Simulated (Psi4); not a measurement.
## Interaction calculation, with input and output: Si2H4S2O2 (part 1 of 3)

System: Si2H4S2O2, SMILES O[Si]S.O[Si]S.
Method: SAPT(DFT)/jun-cc-pVDZ, RHF (Psi4 1.11).

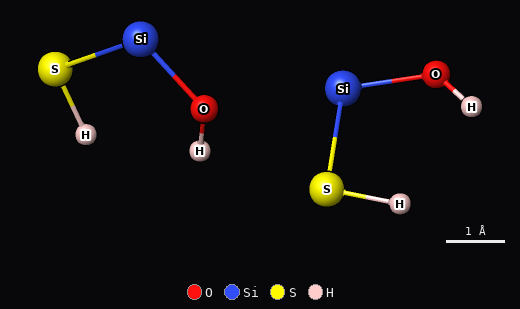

Figure 1. The structure as given in the input (ball-and-stick view, seen at a tilt). Bond lengths as drawn: H–O 0.96 Å, H–S 1.35 Å, O–Si 1.65 Å and S–Si 2.18 Å.

Input file (h4o2s2si2.inp)
```
memory 1.6 GB

molecule geom {
  0 1
  O     -1.204660    -0.644180    -0.317500
  Si    -0.966760     0.966020    -0.071200
  S      1.157740     1.133320     0.368600
  H     -0.499360    -1.293380    -0.258900
  H      1.513040    -0.161780     0.279000
  --
  0 1
  O     -3.038690    -3.357960     3.039430
  Si    -1.772550    -2.511290     2.414880
  S     -1.552510    -3.287900     0.394140
  H     -3.515510    -4.029110     2.544920
  H     -2.547360    -4.194420     0.387380
  symmetry c1
  no_reorient
  no_com
}

set globals {
  basis                 jun-cc-pVDZ
  reference             rhf
  scf_type              df
  freeze_core           true
  sapt_dft_functional   pbe0
  sapt_dft_grac_shift_a 0.1
  sapt_dft_grac_shift_b 0.2
}

e_tot, wfn = energy("sapt(dft)", return_wfn=True)
print_variables()
```

Hardware: 1 thread of Intel Xeon (Granite Rapids), 64 GiB of memory available, shared host.

Run as:
```bash
psi4 -i h4o2s2si2.inp -o h4o2s2si2.out -n 1
```

Log
```
Psi4 1.11 release

         ---------------------------------------------------------
                            SAPT(DFT) Procedure

         ---------------------------------------------------------

Warning! The default value of SAPT_DFT_EXCH_DISP_SCALE_SCHEME has changed from DISP to FIXED. Please be careful comparing results with earlier versions.

  ==> Algorithm <==

   SAPT DFT Functional             PBE0
   Monomer A GRAC Shift        0.100000
   Monomer B GRAC Shift        0.200000
   Delta HF                        True
   JK Algorithm                      DF

   Required computations:
     HF   (Dimer)
     HF   (Monomer A)
     HF   (Monomer B)
     DFT  (Monomer A)
     DFT  (Monomer B)

   => Loading Basis Set <=

    Name: JUN-CC-PVDZ
    Role: ORBITAL
    Keyword: BASIS

         ---------------------------------------------------------
                         SAPT(DFT): delta HF Dimer
         ---------------------------------------------------------
                                   SCF
                              RHF Reference
                        1 Threads,   1525 MiB Core
         ---------------------------------------------------------

  ==> Geometry <==

    Molecular point group: c1
    Full point group: C1

    Geometry (in Angstrom), charge = 0, multiplicity = 1:

       Center              X                  Y                   Z               Mass
    ------------   -----------------  -----------------  -----------------  -----------------
         O           -1.204660000000    -0.644180000000    -0.317500000000    15.994914619570
         SI          -0.966760000000     0.966020000000    -0.071200000000    27.976926534650
         S            1.157740000000     1.133320000000     0.368600000000    31.972071174400
         H           -0.499360000000    -1.293380000000    -0.258900000000     1.007825032230
         H            1.513040000000    -0.161780000000     0.279000000000     1.007825032230
         O           -3.038690000000    -3.357960000000     3.039430000000    15.994914619570
         SI          -1.772550000000    -2.511290000000     2.414880000000    27.976926534650
         S           -1.552510000000    -3.287900000000     0.394140000000    31.972071174400
         H           -3.515510000000    -4.029110000000     2.544920000000     1.007825032230
         H           -2.547360000000    -4.194420000000     0.387380000000     1.007825032230

  Running in c1 symmetry.

  Rotational constants: A =      0.08341  B =      0.01171  C =      0.01129 [cm^-1]
  Rotational constants: A =   2500.51293  B =    350.99627  C =    338.59502 [MHz]
  Nuclear repulsion =  456.851758381063007

  Charge       = 0
  Multiplicity = 1
  Electrons    = 80
  Nalpha       = 40
  Nbeta        = 40

  ==> Algorithm <==

  SCF Algorithm Type is DF.
  DIIS enabled.
  MOM disabled.
  Fractional occupation disabled.
  Guess Type is SAD.
  Energy threshold   = 1.00e-08
  Density threshold  = 1.00e-08
  Integral threshold = 1.00e-12

  ==> Primary Basis <==

  Basis Set: JUN-CC-PVDZ
    Blend: JUN-CC-PVDZ
    Number of shells: 68
    Number of basis functions: 144
    Number of Cartesian functions: 150
    Spherical Harmonics?: true
    Max angular momentum: 2

   => Loading Basis Set <=

    Name: (JUN-CC-PVDZ AUX)
    Role: JKFIT
    Keyword: DF_BASIS_SCF

  ==> Integral Setup <==

  DFHelper Memory: AOs need 0.115 GiB; user supplied 1.118 GiB.
  SCF_SUBTYPE=INCORE selected. In-core MEM_DF algorithm will be used.
  Using in-core AOs.

  ==> MemDFJK: Density-Fitted J/K Matrices <==

    J tasked:                   Yes
    K tasked:                   Yes
    wK tasked:                   No
    Memory [MiB]:              1144
    Algorithm:                 Core
    Schwarz Cutoff:           1E-12
    Mask sparsity (%):       5.5459
    Fitting Condition:        1E-10

   => Auxiliary Basis Set <=

  Basis Set: (JUN-CC-PVDZ AUX)
    Blend: JUN-CC-PVDZ-JKFIT
    Number of shells: 246
    Number of basis functions: 734
    Number of Cartesian functions: 842
    Spherical Harmonics?: true
    Max angular momentum: 3

  Minimum eigenvalue in the overlap matrix is 1.3874347971E-03.
  Reciprocal condition number of the overlap matrix is 1.8602133581E-04.
    Using symmetric orthogonalization.

  ==> Pre-Iterations <==

  SCF Guess: Superposition of Atomic Densities via on-the-fly atomic UHF (no occupation information).

   -------------------------
    Irrep   Nso     Nmo
   -------------------------
     A        144     144
   -------------------------
    Total     144     144
   -------------------------

  ==> Iterations <==

                           Total Energy        Delta E     RMS |[F,P]|

   @DF-RHF iter SAD: -1523.71558666152941   -1.52372e+03   0.00000e+00
   @DF-RHF iter   1: -1524.85487456534474   -1.13929e+00   4.56348e-03 DIIS/ADIIS
   @DF-RHF iter   2: -1524.98922833748202   -1.34354e-01   3.04748e-03 DIIS/ADIIS
   @DF-RHF iter   3: -1525.06101760337583   -7.17893e-02   3.93080e-04 DIIS/ADIIS
   @DF-RHF iter   4: -1525.06370078756959   -2.68318e-03   1.05603e-04 DIIS/ADIIS
   @DF-RHF iter   5: -1525.06399567959966   -2.94892e-04   2.82666e-05 DIIS
   @DF-RHF iter   6: -1525.06402488579261   -2.92062e-05   1.05581e-05 DIIS
   @DF-RHF iter   7: -1525.06402850557606   -3.61978e-06   4.21933e-06 DIIS
   @DF-RHF iter   8: -1525.06402909532562   -5.89750e-07   1.52934e-06 DIIS
   @DF-RHF iter   9: -1525.06402919416155   -9.88359e-08   3.96607e-07 DIIS
   @DF-RHF iter  10: -1525.06402920141636   -7.25481e-09   1.08099e-07 DIIS
   @DF-RHF iter  11: -1525.06402920194341   -5.27052e-10   3.44877e-08 DIIS
   @DF-RHF iter  12: -1525.06402920200412   -6.07088e-11   9.62806e-09 DIIS
  Energy and wave function converged.

  ==> Post-Iterations <==

    Orbital Energies [Eh]
    ---------------------

    Doubly Occupied:

       1A    -91.960765     2A    -91.957213     3A    -68.851580
       4A    -68.843484     5A    -20.601069     6A    -20.592763
       7A     -8.967212     8A     -8.962625     9A     -6.648967
      10A     -6.647222    11A     -6.645879    12A     -6.644313
      13A     -6.642638    14A     -6.641359    15A     -6.192214
      16A     -6.184342    17A     -4.294883    18A     -4.293745
      19A     -4.292509    20A     -4.287009    21A     -4.285914
      22A     -4.284671    23A     -1.378281    24A     -1.374927
      25A     -0.983325    26A     -0.974091    27A     -0.773893
      28A     -0.772406    29A     -0.626912    30A     -0.620716
      31A     -0.590431    32A     -0.574109    33A     -0.557721
      34A     -0.548397    35A     -0.479488    36A     -0.465258
      37A     -0.395301    38A     -0.390694    39A     -0.357035
      40A     -0.347280

    Virtual:

      41A      0.027637    42A      0.040673    43A      0.044096
      44A      0.052194    45A      0.060542    46A      0.068215
      47A      0.074859    48A      0.086408    49A      0.101040
      50A      0.104795    51A      0.112888    52A      0.119654
      53A      0.133228    54A      0.134569    55A      0.141506
      56A      0.157833    57A      0.161799    58A      0.167942
      59A      0.178389    60A      0.196704    61A      0.206309
      62A      0.210960    63A      0.228252    64A      0.251428
      65A      0.259779    66A      0.268615    67A      0.270460
      68A      0.290861    69A      0.314104    70A      0.332053
      71A      0.357360    72A      0.372987    73A      0.386683
      74A      0.399911    75A      0.476848    76A      0.482988
      77A      0.497220    78A      0.502000    79A      0.534279
      80A      0.551904    81A      0.567317    82A      0.580730
      83A      0.605984    84A      0.611651    85A      0.632712
      86A      0.661607    87A      0.682817    88A      0.690315
      89A      0.698172    90A      0.740721    91A      0.755417
      92A      0.782460    93A      0.792272    94A      0.807479
      95A      0.838664    96A      0.844487    97A      0.851945
      98A      0.870812    99A      0.904204   100A      0.936978
     101A      0.945112   102A      0.965748   103A      0.983852
     104A      0.989317   105A      0.996480   106A      1.011418
     107A      1.032597   108A      1.038942   109A      1.080573
     110A      1.092321   111A      1.292196   112A      1.310506
     113A      1.319870   114A      1.349314   115A      1.403826
     116A      1.420659   117A      1.437128   118A      1.501456
     119A      1.515596   120A      1.571012   121A      1.599923
     122A      1.638661   123A      1.690724   124A      1.712834
     125A      1.739455   126A      1.758222   127A      1.769625
     128A      1.798689   129A      2.183272   130A      2.212756
     131A      2.355248   132A      2.361912   133A      2.467282
     134A      2.486083   135A      2.987501   136A      2.998278
     137A      3.139618   138A      3.148900   139A      3.246313
     140A      3.253752   141A      3.419776   142A      3.441356
     143A      4.027112   144A      4.053084

    Final Occupation by Irrep:
              A
    DOCC [    40 ]
    NA   [    40 ]
    NB   [    40 ]

  @DF-RHF Final Energy: -1525.06402920200412

   => Energetics <=

    Nuclear Repulsion Energy =            456.8517583810630072
    One-Electron Energy =               -3021.9662928555899271
    Two-Electron Energy =                1040.0505052725227415
    Total Energy =                      -1525.0640292020041215

Computation Completed

Properties will be evaluated at   0.000000,   0.000000,   0.000000 [a0]

Properties computed using the SCF density matrix

 Multipole Moments:

 ------------------------------------------------------------------------------------
     Multipole            Electronic (a.u.)      Nuclear  (a.u.)        Total (a.u.)
 ------------------------------------------------------------------------------------

 L = 1.  Multiply by 2.5417464519 to convert [e a0] to [Debye]
 Dipole X            :        157.7422296         -158.0994954           -0.3572659
 Dipole Y            :        183.6025744         -184.8206386           -1.2180642
 Dipole Z            :       -131.9865849          131.7955471           -0.1910378
 Magnitude           :                                                    1.2836724

 ------------------------------------------------------------------------------------

	total time  =          3 seconds =       0.05 minutes

   => Loading Basis Set <=

    Name: JUN-CC-PVDZ
    Role: ORBITAL
    Keyword: BASIS

         ---------------------------------------------------------
                       SAPT(DFT): delta HF Monomer A
         ---------------------------------------------------------
                                   SCF
                              RHF Reference
                        1 Threads,   1525 MiB Core
         ---------------------------------------------------------

  ==> Geometry <==

    Molecular point group: c1
    Full point group: C1

    Geometry (in Angstrom), charge = 0, multiplicity = 1:

       Center              X                  Y                   Z               Mass
    ------------   -----------------  -----------------  -----------------  -----------------
         O           -1.204660000000    -0.644180000000    -0.317500000000    15.994914619570
         SI          -0.966760000000     0.966020000000    -0.071200000000    27.976926534650
         S            1.157740000000     1.133320000000     0.368600000000    31.972071174400
         H           -0.499360000000    -1.293380000000    -0.258900000000     1.007825032230
         H            1.513040000000    -0.161780000000     0.279000000000     1.007825032230
      Gh(O)          -3.038690000000    -3.357960000000     3.039430000000    15.994914619570
      Gh(SI)         -1.772550000000    -2.511290000000     2.414880000000    27.976926534650
      Gh(S)          -1.552510000000    -3.287900000000     0.394140000000    31.972071174400
      Gh(H)          -3.515510000000    -4.029110000000     2.544920000000     1.007825032230
      Gh(H)          -2.547360000000    -4.194420000000     0.387380000000     1.007825032230

  Running in c1 symmetry.

  Rotational constants: A =      0.08341  B =      0.01171  C =      0.01129 [cm^-1]
  Rotational constants: A =   2500.51293  B =    350.99627  C =    338.59502 [MHz]
  Nuclear repulsion =  133.931581772827599

  Charge       = 0
  Multiplicity = 1
  Electrons    = 40
  Nalpha       = 20
  Nbeta        = 20

   => Loading Basis Set <=

    Name: (JUN-CC-PVDZ AUX)
    Role: JKFIT
    Keyword: DF_BASIS_SCF

  Using user-supplied JK object.

Re-using passed JK object instead of rebuilding
  ==> Integral Setup <==

  Minimum eigenvalue in the overlap matrix is 1.3874347971E-03.
  Reciprocal condition number of the overlap matrix is 1.8602133581E-04.
    Using symmetric orthogonalization.

  ==> Iterations <==

                           Total Energy        Delta E     RMS |[F,P]|

   @DF-RHF iter SAD:  -761.78405833180295   -7.61784e+02   0.00000e+00
   @DF-RHF iter   1:  -762.43655578229107   -6.52497e-01   3.22869e-03 DIIS/ADIIS
   @DF-RHF iter   2:  -762.50367113778191   -6.71154e-02   2.13406e-03 DIIS/ADIIS
   @DF-RHF iter   3:  -762.53853678298276   -3.48656e-02   2.68219e-04 DIIS/ADIIS
   @DF-RHF iter   4:  -762.53977965764386   -1.24287e-03   7.77150e-05 DIIS
   @DF-RHF iter   5:  -762.53993400061108   -1.54343e-04   1.85709e-05 DIIS
   @DF-RHF iter   6:  -762.53994780256539   -1.38020e-05   5.70640e-06 DIIS
   @DF-RHF iter   7:  -762.53994927263852   -1.47007e-06   1.86740e-06 DIIS
   @DF-RHF iter   8:  -762.53994947500144   -2.02363e-07   5.38585e-07 DIIS
   @DF-RHF iter   9:  -762.53994948950776   -1.45063e-08   1.43969e-07 DIIS
   @DF-RHF iter  10:  -762.53994949047819   -9.70431e-10   3.65368e-08 DIIS
   @DF-RHF iter  11:  -762.53994949054152   -6.33236e-11   9.65522e-09 DIIS
  Energy and wave function converged.

  ==> Post-Iterations <==

    Final Occupation by Irrep:
              A
    DOCC [    20 ]
    NA   [    20 ]
    NB   [    20 ]

  @DF-RHF Final Energy:  -762.53994949054152

   => Energetics <=

    Nuclear Repulsion Energy =            133.9315817728275988
    One-Electron Energy =               -1322.0139777047459120
    Two-Electron Energy =                 425.5424464413767964
    Total Energy =                       -762.5399494905414031

Computation Completed

Properties will be evaluated at   0.000000,   0.000000,   0.000000 [a0]

Properties computed using the SCF density matrix

 Multipole Moments:

 ------------------------------------------------------------------------------------
     Multipole            Electronic (a.u.)      Nuclear  (a.u.)        Total (a.u.)
```

The Psi4 run behind this (10 atoms in its input) took 71 s (wall time) on one thread of Intel Xeon 6975P-C (Granite Rapids). The machine was shared with other jobs.
